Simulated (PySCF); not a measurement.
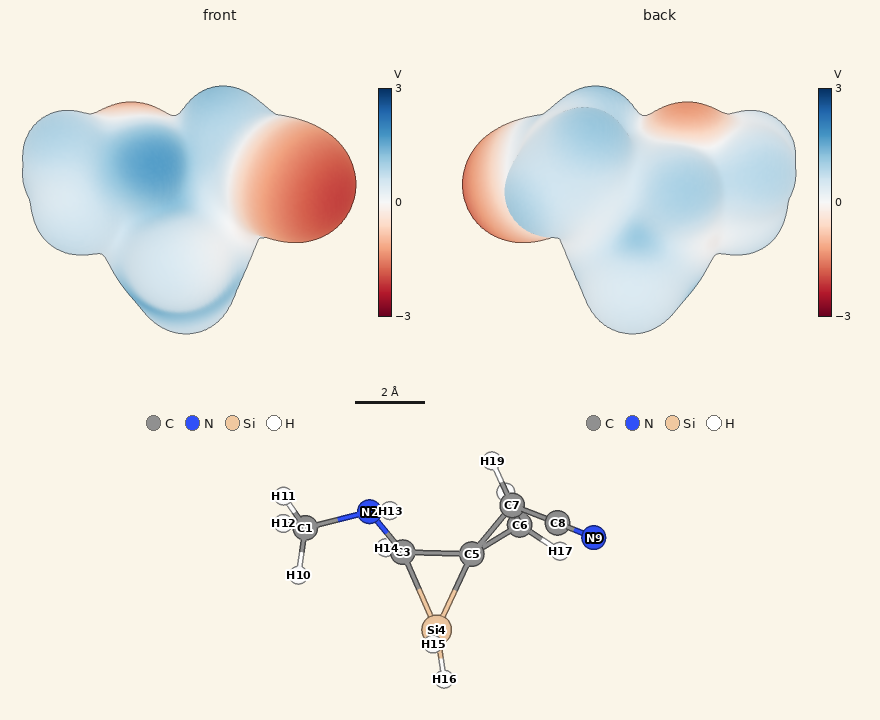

*C₆H₁₀N₂Si. The molecular electrostatic potential painted on the density surface at 0.002 e/bohr³, seen from the front and from behind; red is negative and blue positive. The bare structure is drawn below in the same view.*

Geometry: GFN2-xTB.

Method: PBE0/pcSseg-1, SCF density, gas phase, non-relativistic in PySCF.

```xyz
19

C     2.7546    0.6057   -0.5697
N     1.3937    0.7953   -0.1157
C     0.7239   -0.4312    0.1979
Si   -0.1372   -1.5490   -1.1195
C    -0.7867   -0.4244    0.2245
C    -1.7112   -0.3772    1.3818
C    -1.6781    0.7742    0.3977
C    -2.7675    0.9542   -0.4893
N    -3.6419    1.0920   -1.2175
H     2.8254   -0.0568   -1.4465
H     3.1869    1.5733   -0.8177
H     3.3322    0.1604    0.2407
H     0.8630    1.3077   -0.8146
H     1.1978   -0.9023    1.0574
H    -0.2099   -1.0300   -2.4719
H    -0.2482   -2.9757   -0.8965
H    -2.5833   -1.0171    1.3769
H    -1.3070   -0.1914    2.3677
H    -1.2161    1.7016    0.7219
```

Q: Describe the electrostatic potential map.

A: The most negative region (about −2.0 V, or −46 kcal/mol for a unit charge) lies over N9, the most positive (about +1.6 V, or +37 kcal/mol for a unit charge) over H13. N9 is a likely acceptor of a hydrogen bond.

Timing: the PBE0/pcSseg-1 NMR shielding run behind this (19 atoms in its input) took 64 s of wall time on one thread of Intel Xeon Platinum 8488C, with a peak memory of 0.94 GiB. The host was shared with other jobs, which can slow a run.
